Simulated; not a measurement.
# 96-atom supercell of fluorite PbF2

Aim: the perfect cell at several levels of theory (PBEsol, HSE06 and r²SCAN), as the reference that defects and stacks are counted from.

Program: an electronic-structure code, PAW, plane waves. These are calculated values, not measurements.

## Step 1: The system as built

96 atoms (64 F, 32 Pb); a = 11.797 Å, b = 11.797 Å, c = 11.797 Å, α = 90.00°, β = 90.00°, γ = 90.00°.

Plan of the steps: (2) PBEsol single point at the Γ point alone, on 1 × NVIDIA GB300 Max-Q with 8 threads of Arm Neoverse-V2; (3) HSE06 single point at the Γ point alone, on 1 × NVIDIA GB300 Max-Q with 8 threads of Arm Neoverse-V2; (4) r²SCAN single point at the Γ point alone, on 1 × NVIDIA GB300 Max-Q with 8 threads of Arm Neoverse-V2.

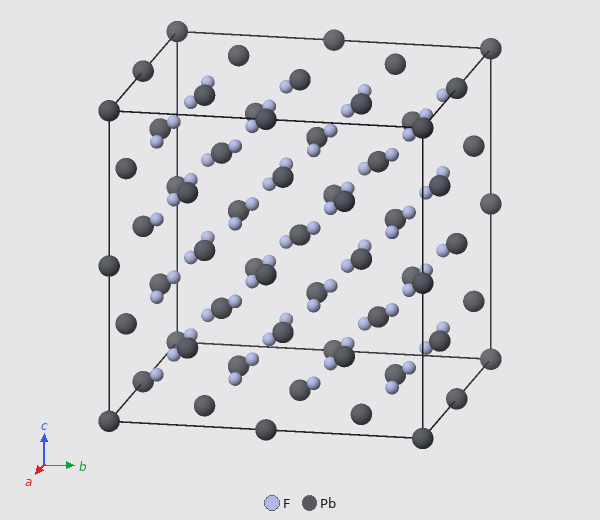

Start, viewed slightly off an axis; fluorine light blue, lead dark grey. Atoms on faces are repeated.

## Step 2: Single point with PBEsol

Contents of in.yaml:

```yaml
crystal:
  lattice:
    - [11.797124, 0.000000, 0.000000]
    - [0.000000, 11.797124, 0.000000]
    - [0.000000, 0.000000, 11.797124]
  atoms:
    - { symbol: F, position: [0.375000, 0.125000, 0.125000] }
    - { symbol: F, position: [0.375000, 0.125000, 0.625000] }
    - { symbol: F, position: [0.375000, 0.625000, 0.125000] }
    - { symbol: F, position: [0.375000, 0.625000, 0.625000] }
    - { symbol: F, position: [0.875000, 0.125000, 0.125000] }
    - { symbol: F, position: [0.875000, 0.125000, 0.625000] }
    - { symbol: F, position: [0.875000, 0.625000, 0.125000] }
    - { symbol: F, position: [0.875000, 0.625000, 0.625000] }
    - { symbol: F, position: [0.125000, 0.375000, 0.125000] }
    - { symbol: F, position: [0.125000, 0.375000, 0.625000] }
    - { symbol: F, position: [0.125000, 0.875000, 0.125000] }
    - { symbol: F, position: [0.125000, 0.875000, 0.625000] }
    - { symbol: F, position: [0.625000, 0.375000, 0.125000] }
    - { symbol: F, position: [0.625000, 0.375000, 0.625000] }
    - { symbol: F, position: [0.625000, 0.875000, 0.125000] }
    - { symbol: F, position: [0.625000, 0.875000, 0.625000] }
    - { symbol: F, position: [0.125000, 0.125000, 0.375000] }
    - { symbol: F, position: [0.125000, 0.125000, 0.875000] }
    - { symbol: F, position: [0.125000, 0.625000, 0.375000] }
    - { symbol: F, position: [0.125000, 0.625000, 0.875000] }
    - { symbol: F, position: [0.625000, 0.125000, 0.375000] }
    - { symbol: F, position: [0.625000, 0.125000, 0.875000] }
    - { symbol: F, position: [0.625000, 0.625000, 0.375000] }
    - { symbol: F, position: [0.625000, 0.625000, 0.875000] }
    - { symbol: F, position: [0.125000, 0.125000, 0.125000] }
    - { symbol: F, position: [0.125000, 0.125000, 0.625000] }
    - { symbol: F, position: [0.125000, 0.625000, 0.125000] }
    - { symbol: F, position: [0.125000, 0.625000, 0.625000] }
    - { symbol: F, position: [0.625000, 0.125000, 0.125000] }
    - { symbol: F, position: [0.625000, 0.125000, 0.625000] }
    - { symbol: F, position: [0.625000, 0.625000, 0.125000] }
    - { symbol: F, position: [0.625000, 0.625000, 0.625000] }
    - { symbol: F, position: [0.375000, 0.375000, 0.375000] }
    - { symbol: F, position: [0.375000, 0.375000, 0.875000] }
    - { symbol: F, position: [0.375000, 0.875000, 0.375000] }
    - { symbol: F, position: [0.375000, 0.875000, 0.875000] }
    - { symbol: F, position: [0.875000, 0.375000, 0.375000] }
    - { symbol: F, position: [0.875000, 0.375000, 0.875000] }
    - { symbol: F, position: [0.875000, 0.875000, 0.375000] }
    - { symbol: F, position: [0.875000, 0.875000, 0.875000] }
    - { symbol: F, position: [0.375000, 0.375000, 0.125000] }
    - { symbol: F, position: [0.375000, 0.375000, 0.625000] }
    - { symbol: F, position: [0.375000, 0.875000, 0.125000] }
    - { symbol: F, position: [0.375000, 0.875000, 0.625000] }
    - { symbol: F, position: [0.875000, 0.375000, 0.125000] }
    - { symbol: F, position: [0.875000, 0.375000, 0.625000] }
    - { symbol: F, position: [0.875000, 0.875000, 0.125000] }
    - { symbol: F, position: [0.875000, 0.875000, 0.625000] }
    - { symbol: F, position: [0.375000, 0.125000, 0.375000] }
    - { symbol: F, position: [0.375000, 0.125000, 0.875000] }
    - { symbol: F, position: [0.375000, 0.625000, 0.375000] }
    - { symbol: F, position: [0.375000, 0.625000, 0.875000] }
    - { symbol: F, position: [0.875000, 0.125000, 0.375000] }
    - { symbol: F, position: [0.875000, 0.125000, 0.875000] }
    - { symbol: F, position: [0.875000, 0.625000, 0.375000] }
    - { symbol: F, position: [0.875000, 0.625000, 0.875000] }
    - { symbol: F, position: [0.125000, 0.375000, 0.375000] }
    - { symbol: F, position: [0.125000, 0.375000, 0.875000] }
    - { symbol: F, position: [0.125000, 0.875000, 0.375000] }
    - { symbol: F, position: [0.125000, 0.875000, 0.875000] }
    - { symbol: F, position: [0.625000, 0.375000, 0.375000] }
    - { symbol: F, position: [0.625000, 0.375000, 0.875000] }
    - { symbol: F, position: [0.625000, 0.875000, 0.375000] }
    - { symbol: F, position: [0.625000, 0.875000, 0.875000] }
    - { symbol: Pb, position: [0.000000, 0.000000, 0.000000] }
    - { symbol: Pb, position: [0.000000, 0.000000, 0.500000] }
    - { symbol: Pb, position: [0.000000, 0.500000, 0.000000] }
    - { symbol: Pb, position: [0.000000, 0.500000, 0.500000] }
    - { symbol: Pb, position: [0.500000, 0.000000, 0.000000] }
    - { symbol: Pb, position: [0.500000, 0.000000, 0.500000] }
    - { symbol: Pb, position: [0.500000, 0.500000, 0.000000] }
    - { symbol: Pb, position: [0.500000, 0.500000, 0.500000] }
    - { symbol: Pb, position: [0.250000, 0.250000, 0.000000] }
    - { symbol: Pb, position: [0.250000, 0.250000, 0.500000] }
    - { symbol: Pb, position: [0.250000, 0.750000, 0.000000] }
    - { symbol: Pb, position: [0.250000, 0.750000, 0.500000] }
    - { symbol: Pb, position: [0.750000, 0.250000, 0.000000] }
    - { symbol: Pb, position: [0.750000, 0.250000, 0.500000] }
    - { symbol: Pb, position: [0.750000, 0.750000, 0.000000] }
    - { symbol: Pb, position: [0.750000, 0.750000, 0.500000] }
    - { symbol: Pb, position: [0.250000, 0.000000, 0.250000] }
    - { symbol: Pb, position: [0.250000, 0.000000, 0.750000] }
    - { symbol: Pb, position: [0.250000, 0.500000, 0.250000] }
    - { symbol: Pb, position: [0.250000, 0.500000, 0.750000] }
    - { symbol: Pb, position: [0.750000, 0.000000, 0.250000] }
    - { symbol: Pb, position: [0.750000, 0.000000, 0.750000] }
    - { symbol: Pb, position: [0.750000, 0.500000, 0.250000] }
    - { symbol: Pb, position: [0.750000, 0.500000, 0.750000] }
    - { symbol: Pb, position: [0.000000, 0.250000, 0.250000] }
    - { symbol: Pb, position: [0.000000, 0.250000, 0.750000] }
    - { symbol: Pb, position: [0.000000, 0.750000, 0.250000] }
    - { symbol: Pb, position: [0.000000, 0.750000, 0.750000] }
    - { symbol: Pb, position: [0.500000, 0.250000, 0.250000] }
    - { symbol: Pb, position: [0.500000, 0.250000, 0.750000] }
    - { symbol: Pb, position: [0.500000, 0.750000, 0.250000] }
    - { symbol: Pb, position: [0.500000, 0.750000, 0.750000] }
kpoints:
  mp_grid: { grid: [1, 1, 1] }
hamiltonian:
  xc: pbesol
scf:
  occupations: { method: fermi_dirac, width: 0.01 }
output:
  forces: true
  eigenvalues: true
  stress: true
  populations: true
  eigenstates: { kpoints: [[0, 0, 0]], e_range: [-6.0, 6.0], localisation: true }
```

On the command line:

```sh
$ dft run in.yaml --threads 8 --pin off --max-ram 118750MiB --runs-dir r --events-out ev --progress --plain --backend cuda --devices 0,
```

From the report of the run (the log itself wasn't saved):

```
                   item            value
            plane waves            31967
               k points                1
                  bands              544
              electrons              896
         SCF iterations                7
       free energy (eV)     -427431.4519
E at zero smearing (eV)     -427431.4519
      Fermi energy (eV)            7.262
   largest force (eV/Å)  0.000 on atom 1
         pressure (GPa)             0.01
```

Wall time 4.1 s (1 × NVIDIA GB300 Max-Q with 8 threads of Arm Neoverse-V2, shared host); peak host memory 2.2 GiB.

Top filled level 5.107 eV, lowest empty level 9.410 eV: 4.30 eV apart at the Γ point alone.

The states next to the gap (eigenstates.tsv), from the top filled level:

```
level (eV)  spin  filling  atoms sharing it  main element  its share  largest atom
      0.00  both     2.00              55.9             F       0.67             –
      0.00  both     2.00              56.9             F       0.67             –
      0.00  both     2.00              61.2             F       0.67             –
      0.00  both     2.00              67.3             F       0.67             –
      0.00  both     2.00              70.6             F       0.67             –
      0.00  both     2.00              71.7             F       0.67             –
      4.30  both     0.00              83.6             F       0.52             –
      4.30  both     0.00              84.0             F       0.52             –
```

## Step 3: Single point with HSE06

Changes to in.yaml since step 2:

```diff
@@ -105,3 +105,3 @@
 hamiltonian:
-  xc: pbesol
+  xc: hse06
 scf:
@@ -111,3 +111,2 @@
   eigenvalues: true
-  stress: true
   populations: true
```

On the command line:

```sh
$ dft run in.yaml --threads 8 --pin off --max-ram 118750MiB --runs-dir r --events-out ev --progress --plain --backend cuda --devices 0,
```

The log of this run was not kept. Its report gave:

```
                   item            value
            plane waves            31967
               k points                1
                  bands              544
              electrons              896
         SCF iterations               13
   outer exchange loops                2
       free energy (eV)     -432886.9899
E at zero smearing (eV)     -432886.9899
      Fermi energy (eV)            7.200
   largest force (eV/Å)  0.000 on atom 1
```

Wall time 59 s (1 × NVIDIA GB300 Max-Q with 8 threads of Arm Neoverse-V2, shared host); peak host memory 6 GiB.

Spacing of the frontier levels at the Γ point alone: 5.72 eV (4.338 to 10.055 eV).

Frontier states and how far they spread:

```
level (eV)  spin  filling  atoms sharing it  main element  its share  largest atom
      0.00  both     2.00              54.4             F       0.61             –
      0.00  both     2.00              56.4             F       0.61             –
      0.00  both     2.00              62.8             F       0.61             –
      0.00  both     2.00              71.3             F       0.61             –
      0.00  both     2.00              72.7             F       0.61             –
      0.00  both     2.00              75.8             F       0.61             –
      5.72  both     0.00              73.2             F       0.52             –
      5.72  both     0.00              73.4             F       0.52             –
```

## Step 4: r²SCAN on the same atoms

Changes to in.yaml since step 3:

```diff
@@ -105,3 +105,3 @@
 hamiltonian:
-  xc: hse06
+  xc: r2scan
 scf:
```

On the command line:

```sh
$ dft run in.yaml --threads 8 --pin off --max-ram 118750MiB --runs-dir r --events-out ev --progress --plain --backend cuda --devices 0,
```

The log of this run was not kept. Its report gave:

```
                   item            value
            plane waves            41851
               k points                1
                  bands              544
              electrons              896
         SCF iterations                7
       free energy (eV)     -433351.4826
E at zero smearing (eV)     -433351.4826
      Fermi energy (eV)            7.352
   largest force (eV/Å)  0.000 on atom 1
```

Wall time 6.3 s (1 × NVIDIA GB300 Max-Q with 8 threads of Arm Neoverse-V2, shared host); peak host memory 4.2 GiB.

Top filled level 4.887 eV, lowest empty level 9.811 eV: 4.92 eV apart at the Γ point alone.

Frontier states and how far they spread:

```
level (eV)  spin  filling  atoms sharing it  main element  its share  largest atom
      0.00  both     2.00              55.8             F       0.64             –
      0.00  both     2.00              56.1             F       0.64             –
      0.00  both     2.00              66.7             F       0.64             –
      0.00  both     2.00              67.0             F       0.64             –
      0.00  both     2.00              69.2             F       0.64             –
      0.00  both     2.00              69.7             F       0.64             –
      4.92  both     0.00              85.1             F       0.51             –
      4.92  both     0.00              86.2             F       0.51             –
```

## Step 5: What came out

```
 level         time  top filled to lowest empty (eV)  energy (eV/atom)  pressure (GPa)
PBEsol  4.1 s (GPU)                             4.30        -4452.4110            0.01
 HSE06   59 s (GPU)                             5.72        -4509.2395               -
r²SCAN  6.3 s (GPU)                             4.92        -4514.0779               -
```

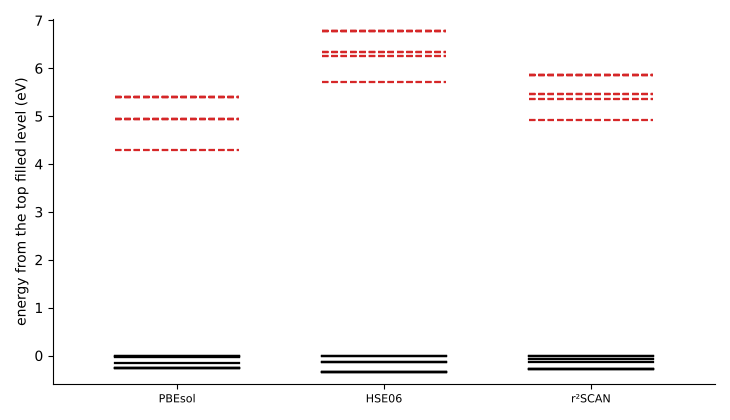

Levels near the gap by PBEsol, HSE06, r²SCAN: filled black, empty red and dashed.

**What this shows.** At the same k points, PBEsol gives a spacing 1.41 eV smaller and r²SCAN gives a spacing 0.79 eV smaller than the 5.72 eV of HSE06. The HSE06 single point took about 14 times as long as the PBEsol one on the same kind of device. No spin–orbit coupling is included; with elements this heavy it would shift the edges. With one k point the spacing samples only the states that fold onto it, so it can exceed the gap over the zone.
